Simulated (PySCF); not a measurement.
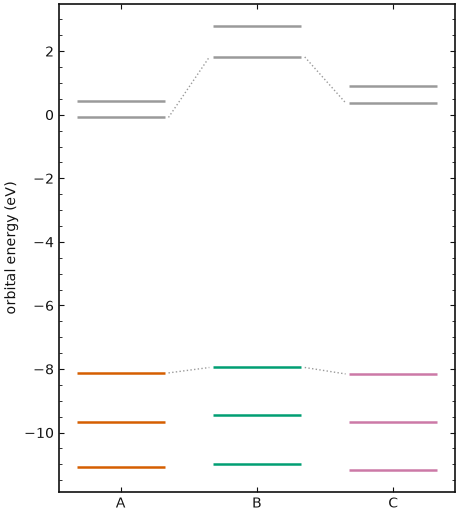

Frontier orbital energies of C₃H₅F₃O (2,2,2-trifluoroethyl methyl ether), SMILES COCC(F)(F)F at one geometry, PySCF, at a PBE0-D3(BJ)/def2-SVP geometry (no frequency check). Empty levels are grey, levels within 0.1 eV stand side by side; all columns show the same few orbitals around the gap. Dotted lines join the HOMOs and the LUMOs.

The columns come from PBE0/6-31+G(d), PBE0/aug-cc-pVDZ and PBE0/def2-SVP. Which is which?

A: PBE0/aug-cc-pVDZ (HOMO −8.12, LUMO −0.09, separation 8.04 eV)
B: PBE0/def2-SVP (HOMO −7.95, LUMO 1.82, separation 9.77 eV)
C: PBE0/6-31+G(d) (HOMO −8.16, LUMO 0.37, separation 8.53 eV)

Caveats, for all or some of the runs: empty levels above zero depend strongly on the basis; one conformer of a flexible molecule.

Wall times with 12 atoms in the input: TDDFT PBE0/def2-SVP, 29 s; TDDFT PBE0/6-31+G*, 33 s; TDDFT PBE0/aug-cc-pVDZ, 62 s. They ran on one thread of Arm Neoverse N1. This isn't a like-for-like benchmark. The hosts were shared with other jobs.
